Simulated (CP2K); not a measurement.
**CH6FNSi (SMILES NC(F)[SiH3]) at BLYP-D3(BJ)/DZVP-MOLOPT-SR-GTH (core potential)**

Aim: the vertical ionisation energy of CH6FNSi at BLYP-D3(BJ)/DZVP-MOLOPT-SR-GTH (core potential), from 2 runs. 

The calculation is run with CP2K 2026.2.

1 further run of the same task is left out (set aside as unsound or not needed).

### 1 The system as given

CH6FNSi has 10 atoms, charge 0, and is taken as a singlet. As SMILES, `NC(F)[SiH3]`. Geometry: relaxed at PBE0-D4/def2-TZVP. This is one conformer, not always the lowest.

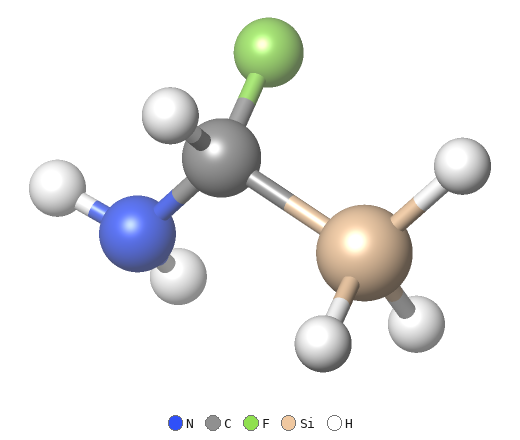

Viewed from a chosen angle; nitrogen blue, carbon grey, fluorine green, silicon light orange, hydrogen white.

### 2 A single-point energy at BLYP-D3(BJ)/DZVP-MOLOPT-SR-GTH (core potential)

Contents of mol.inp:

```
&GLOBAL
  PROJECT_NAME mol
  RUN_TYPE ENERGY
  PRINT_LEVEL MEDIUM
&END GLOBAL

&FORCE_EVAL
  METHOD Quickstep
  &DFT
    BASIS_SET_FILE_NAME BASIS_MOLOPT
    POTENTIAL_FILE_NAME GTH_POTENTIALS
    ! Quickstep
    &QS
      METHOD GPW
      EPS_DEFAULT 1.0E-10
    &END QS
    ! real-space grids
    &MGRID
      CUTOFF 400
      REL_CUTOFF 50
      NGRIDS 4
    &END MGRID
    ! isolated system
    &POISSON
      PERIODIC NONE
      POISSON_SOLVER MULTIPOLE
    &END POISSON
    ! SCF settings
    &SCF
      SCF_GUESS ATOMIC
      EPS_SCF 1.0E-06
      MAX_SCF 150
      ADDED_MOS 10
      &DIAGONALIZATION
        ALGORITHM STANDARD
      &END DIAGONALIZATION
      &MIXING
        METHOD BROYDEN_MIXING
        ALPHA 0.4
        NBUFFER 8
      &END MIXING
    &END SCF
    &XC
      &XC_FUNCTIONAL BLYP
      &END XC_FUNCTIONAL
      &VDW_POTENTIAL
        POTENTIAL_TYPE PAIR_POTENTIAL
        &PAIR_POTENTIAL
          TYPE DFTD3(BJ)
          PARAMETER_FILE_NAME dftd3.dat
          REFERENCE_FUNCTIONAL BLYP
          R_CUTOFF 15
        &END PAIR_POTENTIAL
      &END VDW_POTENTIAL
    &END XC
    &PRINT
      &MOMENTS
        PERIODIC F
        REFERENCE COM
        MAX_MOMENT 1
      &END MOMENTS
      &MO ON
        ENERGIES T
        OCCUPATION_NUMBERS T
        NDIGITS 6
        &EACH
          QS_SCF 0
        &END EACH
        ADD_LAST NUMERIC
      &END MO
      &HIRSHFELD OFF
      &END HIRSHFELD
    &END PRINT
  &END DFT
  ! structure
  &SUBSYS
    &CELL
      ABC 9.6 10.8 10.4
      PERIODIC NONE
    &END CELL
    &COORD
      SCALED T
      N    0.42636458   0.59865741   0.39213942
      C    0.54769792   0.54053704   0.43717788
      F    0.63668750   0.49986111   0.33612019
      Si   0.50478125   0.39991667   0.54044712
      H    0.36331250   0.54180556   0.34150481
      H    0.44466667   0.67711111   0.34185096
      H    0.60971875   0.60791667   0.49109135
      H    0.40209375   0.32288889   0.46918750
      H    0.44284375   0.44171296   0.66387981
      H    0.63297917   0.32716667   0.56567788
    &END COORD
    &KIND N
      BASIS_SET DZVP-MOLOPT-SR-GTH-q5
      POTENTIAL GTH-BLYP-q5
    &END KIND
    &KIND C
      BASIS_SET DZVP-MOLOPT-SR-GTH-q4
      POTENTIAL GTH-BLYP-q4
    &END KIND
    &KIND F
      BASIS_SET DZVP-MOLOPT-SR-GTH-q7
      POTENTIAL GTH-BLYP-q7
    &END KIND
    &KIND Si
      BASIS_SET DZVP-MOLOPT-SR-GTH-q4
      POTENTIAL GTH-BLYP-q4
    &END KIND
    &KIND H
      BASIS_SET DZVP-MOLOPT-SR-GTH-q1
      POTENTIAL GTH-BLYP-q1
    &END KIND
  &END SUBSYS
&END FORCE_EVAL
```

The run is started by

```
$ OMP_NUM_THREADS=1 cp2k.psmp -i mol.inp > mol.out 2>&1
```

The log of the run:

```text
CP2K| version string:                                       CP2K version 2026.2
[...]
 GLOBAL| Method name                                                        CP2K
[...]
 GLOBAL| Run type                                                         ENERGY
[...]
 DFT| Spin restricted Kohn-Sham (RKS) calculation                            RKS
 DFT| Multiplicity                                                             1
[...]
 DFT| Charge                                                                   0
[...]
 FUNCTIONAL| BECKE88:
 FUNCTIONAL| LYP:
[...]
 QS| Method:                                                                 GPW
[...]
 QS| Density cutoff [a.u.]:                                                200.0
[...]
 QS| Relative density cutoff [a.u.]:                                        25.0
[...]
                             - Atoms:                                         10
[...]
                             - Spherical basis functions:                     82
[...]
 Number of electrons:                                                         26
[...]
     1 NoMix/Diag. 0.40E+00    1.6     1.21228176       -46.4933189009 -4.65E+01
[...]
    24 Broy./Diag. 0.40E+00    2.8     0.00000039       -47.2846818232 -1.47E-05
  *** SCF run converged in    24 steps ***
[...]
  Overlap energy of the core charge distribution:               0.00000049416578
  Self energy of the core charge distribution:               -121.64331448961190
  Core Hamiltonian energy:                                     35.05221019551505
  Hartree energy:                                              51.56228236688222
  Exchange-correlation energy:                                -12.24199790967489
  Dispersion energy:                                           -0.01386248052243
  Total energy:                                               -47.28468182324617
[...]
                     Mulliken Population Analysis
 #  Atom  Element  Kind  Atomic population                           Net charge
       1     N        1          5.122184                             -0.122184
       2     C        2          4.056036                             -0.056036
       3     F        3          7.240432                             -0.240432
       4     Si       4          3.989643                              0.010357
       5     H        5          0.892887                              0.107113
       6     H        5          0.889279                              0.110721
       7     H        5          0.916075                              0.083925
       8     H        5          0.967269                              0.032731
       9     H        5          0.963732                              0.036268
      10     H        5          0.962462                              0.037538
 # Total charge                             26.000000                 -0.000000
[...]
  Dipole moment [Debye]
    X= -0.9519395E+00 Y=  0.7259053E+00 Z=  0.1693163E+00  Total=      1.2090473
 ENERGY| Total FORCE_EVAL ( QS ) energy [hartree]            -47.284681823246174
[...]
```

Run time: 63 s. Hardware: 1 thread of Intel Xeon at 2.70GHz, shared host; peak memory 1.5 GiB.

### 3 The doublet cation

Contents of molecule.xyz:

```xyz
10

N     -0.709300     1.106200    -0.683700
C      0.455500     0.478500    -0.215300
F      1.309800     0.039200    -1.266300
Si     0.043500    -1.040200     0.858700
H     -1.314600     0.492200    -1.210300
H     -0.533600     1.953500    -1.206700
H      1.050900     1.206200     0.345400
H     -0.942300    -1.872100     0.117600
H     -0.551100    -0.588800     2.142400
H      1.274200    -1.825900     1.121100
```

Contents of gas.inp:

```
&GLOBAL
    PROJECT gas
    RUN_TYPE ENERGY
    PRINT_LEVEL MEDIUM
&END
&FORCE_EVAL
    METHOD Quickstep
    &DFT
        BASIS_SET_FILE_NAME BASIS_MOLOPT
        POTENTIAL_FILE_NAME GTH_POTENTIALS
        CHARGE 1
        MULTIPLICITY 2
        UKS T
        &QS
            METHOD GPW
            EPS_DEFAULT 1.0E-10
        &END
        &MGRID
            CUTOFF 400
            REL_CUTOFF 50
            NGRIDS 4
        &END
        &POISSON
            PERIODIC NONE
            POISSON_SOLVER MULTIPOLE
        &END
        &SCF
            SCF_GUESS ATOMIC
            EPS_SCF 1.0E-05
            MAX_SCF 40
            &OT ON
                MINIMIZER DIIS
                PRECONDITIONER FULL_ALL
            &END
            &OUTER_SCF
                EPS_SCF 1.0E-05
                MAX_SCF 2
            &END
        &END
        &XC
            &XC_FUNCTIONAL BLYP
            &END
            &VDW_POTENTIAL
                POTENTIAL_TYPE PAIR_POTENTIAL
                &PAIR_POTENTIAL
                    TYPE DFTD3(BJ)
                    PARAMETER_FILE_NAME dftd3.dat
                    REFERENCE_FUNCTIONAL BLYP
                    R_CUTOFF 15
                &END
            &END
        &END
        &PRINT
            &MOMENTS
                PERIODIC F
                REFERENCE COM
                MAX_MOMENT 1
            &END
            &MO_CUBES
                NLUMO 2
                NHOMO -1
                WRITE_CUBE F
            &END
            &HIRSHFELD OFF
            &END
        &END
    &END
    &SUBSYS
        &CELL
            ABC [angstrom] 9.6 10.8 10.4
            PERIODIC NONE
        &END
        &TOPOLOGY
            COORD_FILE_NAME molecule.xyz
            COORD_FILE_FORMAT XYZ
            &CENTER_COORDINATES
            &END
        &END
        &KIND N
            BASIS_SET DZVP-MOLOPT-SR-GTH-q5
            POTENTIAL GTH-BLYP-q5
        &END
        &KIND C
            BASIS_SET DZVP-MOLOPT-SR-GTH-q4
            POTENTIAL GTH-BLYP-q4
        &END
        &KIND F
            BASIS_SET DZVP-MOLOPT-SR-GTH-q7
            POTENTIAL GTH-BLYP-q7
        &END
        &KIND Si
            BASIS_SET DZVP-MOLOPT-SR-GTH-q4
            POTENTIAL GTH-BLYP-q4
        &END
        &KIND H
            BASIS_SET DZVP-MOLOPT-SR-GTH-q1
            POTENTIAL GTH-BLYP-q1
        &END
    &END
&END
```

The run is started by

```
$ OMP_NUM_THREADS=1 cp2k.psmp -i gas.inp > gas.out 2>&1
```

The log of the run, shortened:

```text
CP2K| version string:                                       CP2K version 2026.2
[...]
 GLOBAL| Method name                                                        CP2K
[...]
 GLOBAL| Run type                                                         ENERGY
[...]
 DFT| Spin unrestricted (spin-polarized) Kohn-Sham calculation               UKS
 DFT| Multiplicity                                                             2
[...]
 DFT| Charge                                                                   1
[...]
 FUNCTIONAL| BECKE88:
 FUNCTIONAL| LYP:
[...]
 QS| Method:                                                                 GPW
[...]
 QS| Density cutoff [a.u.]:                                                200.0
[...]
 QS| Relative density cutoff [a.u.]:                                        25.0
[...]
                             - Atoms:                                         10
[...]
                             - Spherical basis functions:                     82
[...]
 Number of electrons:                                                         13
[...]
     1 OT DIIS     0.15E+00    5.7     0.11647085       -44.4016863684 -4.44E+01
[...]
     5 OT DIIS     0.15E+00    4.1     0.00000810       -46.9219094126 -2.10E-07
  *** SCF run converged in     5 steps ***
[...]
  Overlap energy of the core charge distribution:               0.00000049416575
  Self energy of the core charge distribution:               -121.64331448961190
  Core Hamiltonian energy:                                     34.64995124037719
  Hartree energy:                                              51.97397054395467
  Exchange-correlation energy:                                -11.88865472091828
  Dispersion energy:                                           -0.01386248059996
  Total energy:                                               -46.92190941263253
[...]
                     Mulliken Population Analysis
 #  Atom  Element  Kind  Atomic population (alpha,beta) Net charge  Spin moment
       1     N        1         2.661709     2.129371     0.208920     0.532338
       2     C        2         2.069758     1.959523    -0.029281     0.110235
       3     F        3         3.620931     3.460182    -0.081113     0.160750
[...]
 HOMO - LUMO gap [eV] :    0.185689
 ENERGY| Total FORCE_EVAL ( QS ) energy [hartree]            -46.921909412632530
[...]
```

Run time: 3.1 min. Hardware: 1 thread of Intel Xeon at 2.70GHz, shared host; peak memory 1.1 GiB.

### 4 What came out

Level: BLYP-D3(BJ)/DZVP-MOLOPT-SR-GTH (core potential).

| quantity | value |
| --- | --- |
| singlet CH6FNSi: total energy | -47.28468 Eh |
| singlet CH6FNSi: dipole moment | 1.21 D |
| singlet CH6FNSi: HOMO energy | -6.34 eV |
| singlet CH6FNSi: LUMO energy | 0.44 eV |
| singlet CH6FNSi: HOMO–LUMO gap | 6.78 eV |
| singlet CH6FNSi: dispersion energy | -36.40 kJ/mol |
| doublet cation: total energy | -46.92191 Eh |
| doublet cation: HOMO energy (highest over α and β) | -13.40 eV |
| doublet cation: LUMO energy (lowest over α and β) | -13.21 eV |
| doublet cation: dispersion energy | -36.40 kJ/mol |
| doublet cation: ⟨S²⟩ | 0.754 |
| vertical ionisation energy (to the doublet cation) | 9.872 eV |

**Reading.** Removing an electron at fixed nuclei costs 9.87 eV (952 kJ/mol). −ε(HOMO) before ionisation, 6.34 eV, is 3.53 eV below this ionisation energy.
